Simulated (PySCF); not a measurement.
## Electronic structure of C6H8Si (SMILES C#C[Si](C)(C)C#C) in real space

Input file:

```
{"job": {"kind": "nmr", "xc": "PBE0", "basis": "pcSseg-1"}, "charge": 0, "multiplicity": 1}
Si    -0.051983    -0.004670    -0.030550
C     -0.018541    -0.017768     1.811729
C     -0.027285    -0.028138     3.028818
H     -0.033324    -0.037404     4.104357
C      1.691886    -0.007634    -0.624420
C      2.836271    -0.008416    -1.038882
H      3.849328    -0.009161    -1.400385
C     -0.894999     1.556867    -0.623485
H     -0.865906     1.610949    -1.722423
H     -0.391398     2.447212    -0.219054
H     -1.946945     1.575089    -0.299355
C     -0.912513    -1.549565    -0.641357
H     -1.948460    -1.586163    -0.270602
H     -0.385569    -2.448341    -0.288503
H     -0.933332    -1.568967    -1.741889
```

Launched as:

```sh
OMP_NUM_THREADS=1 python probes_run.py task.json out
```

Geometry: PBE0-D3(BJ)/def2-SVP.

The calculation used PBE0/pcSseg-1, SCF density, gas phase, non-relativistic (PySCF).

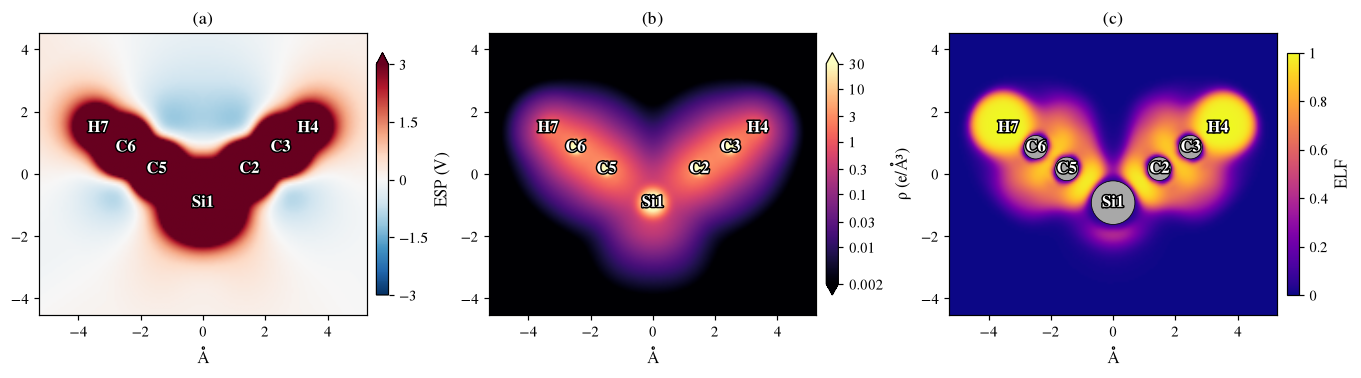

Figure 1. (a) electrostatic potential; (b) electron density; (c) ELF on the plane of atoms C2, Si1 and C5. Grey discs cover the atomic cores in the ELF map.

What do the fields say about this system?

Answer. The plane passes through Si, C and H nuclei.
C–C (1.22 Å): ρ at the midpoint is about 2.7 e/Å³; the ELF peaks at about 0.85 between the atoms: a short, multiple covalent bond.
C–Si (1.84 Å): the density is about 0.94 e/Å³ at the midpoint; the ELF peaks at about 0.95 between the atoms, as expected for a shared electron pair.
C–H (1.08 Å): ρ at the midpoint is about 2.1 e/Å³; the ELF climbs to about 1 towards the hydrogen, as it does in any bond to H (an ordinary covalent bond to hydrogen).
In this plane, outside the dense part of the molecule, the potential is most negative (−1.1 V) near C2 and C5.

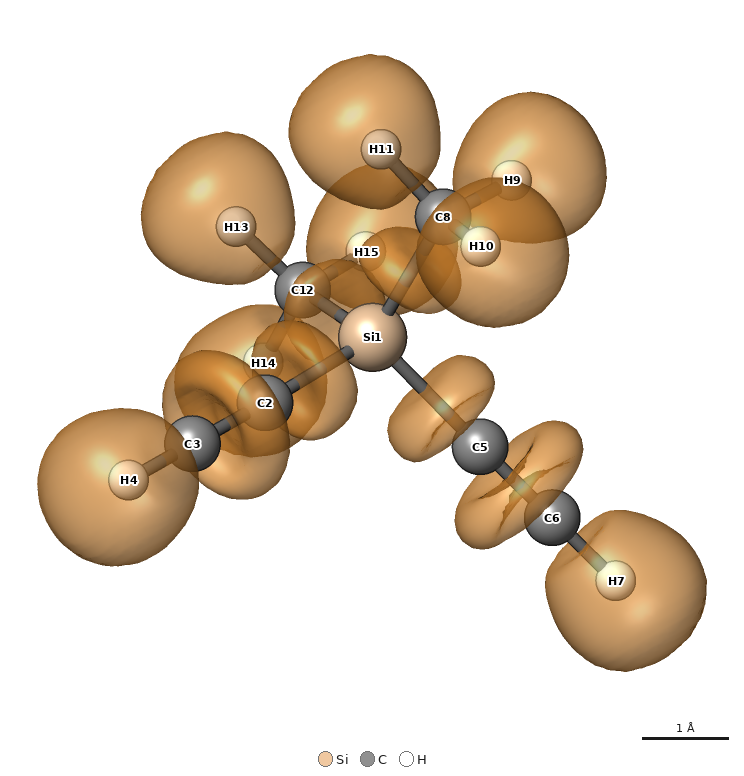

Figure 2. Isosurface of the electron localisation function at 0.8 (orange), seen at a tilt. Core shells and regions of very low density are left out.

What do the ELF domains correspond to?

Answer. The surface consists of two regions between bonded C–C atoms (shared pairs), four regions between bonded C–Si atoms (shared pairs) and eight regions around hydrogen nuclei.

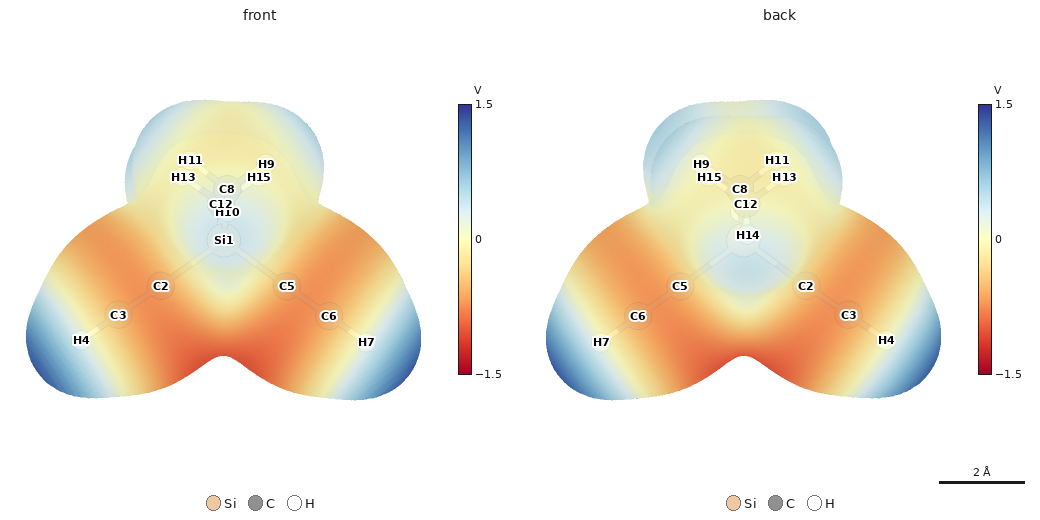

Figure 3. The electrostatic potential painted on the density surface at 0.001 e/bohr³, seen from the front and from behind; red is negative and blue positive.

Describe the electrostatic potential map.

Answer. The most negative region (about −1.0 V) lies over C2, C3, C5 and C6, the most positive (about +1.3 V) over H4 and H7.

What dipole moment does the calculation give?

Answer. Its dipole moment is 0.41 D.

Time and hardware: the PBE0/pcSseg-1 NMR shielding run behind this (15 atoms in its input) took 65 s of wall time on one thread of AMD EPYC, with a peak memory of 0.96 GiB. The host was shared with other jobs, which can slow a run.
